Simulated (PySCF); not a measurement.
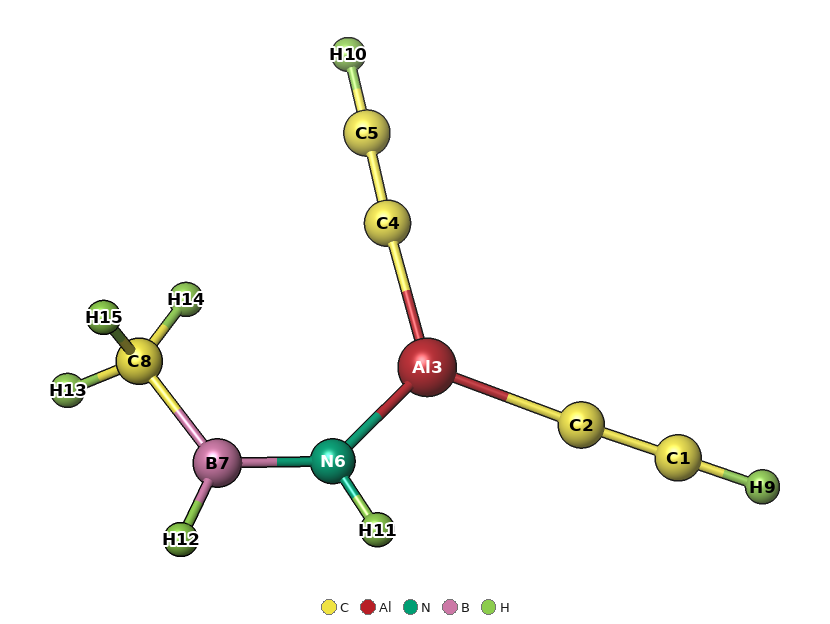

The computed structure is the end point of a GFN2-xTB optimisation. No frequency run is at hand to confirm it as a minimum. Properties computed with B3LYP/pcJ-1 indirect spin-spin coupling, non-relativistic, gas phase (PySCF 2.14.0). Isotopes: 27Al, 11B, 13C, 1H, 15N.

Give the spin–spin coupling constants of these pairs, with the number of bonds between them: Al3/N6, N6/H11, C2/N6, C4/N6, N6/H12, B7/H11, B7/H13, C1/N6, C2/B7, N6/H14.

```csv
pair,bonds apart,J (Hz)
"Al3, N6",1,−52.5
"N6, H11",1,−65.9
"C2, N6",2,−6.9
"C4, N6",2,−5.3
"N6, H12",2,−3.5
"B7, H11",2,−6.2
"B7, H13",2,−4.9
"C1, N6",3,−1.2
"C2, B7",3,2.3
"N6, H14",3,−4.1
```

The geometry is semi-empirical. Around Al, B such bond lengths and angles can be off by a tenth of an ångström or more and by several degrees, and values that hang on the shape move with them.

The B3LYP/pcJ-1 indirect spin-spin coupling run behind this (15 atoms in its input) took 2.6 min (wall time) on one thread of Arm Neoverse N1, with a peak memory of 1.2 GiB. The host was shared with other jobs, which can slow a run.
